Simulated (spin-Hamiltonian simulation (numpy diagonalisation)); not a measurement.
# Angular dependence of the EPR lines of Cr³⁺

Each point is a computed resonance of Cr³⁺ at 9.5 GHz for one direction of the field in the xy plane; larger points absorb more strongly. Spin S = 3/2; g = 1.9679; D = −1210 MHz; E = −187 MHz. Nuclei are left out.

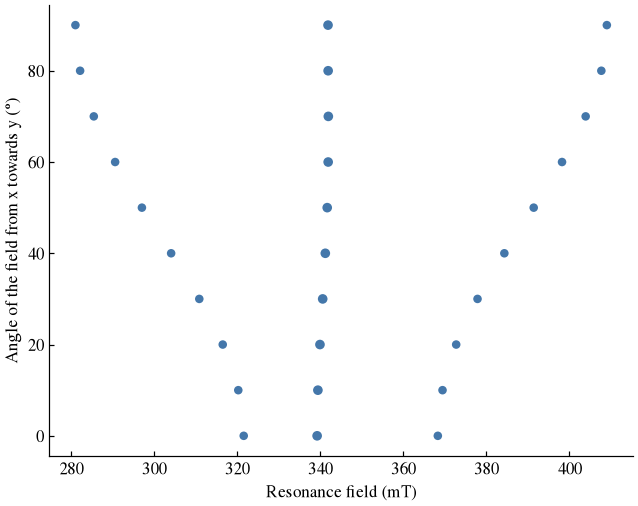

A spin of 3/2 has three allowed transitions in a strong field. With the field along x the lines run from 321.6 to 368.3 mT.
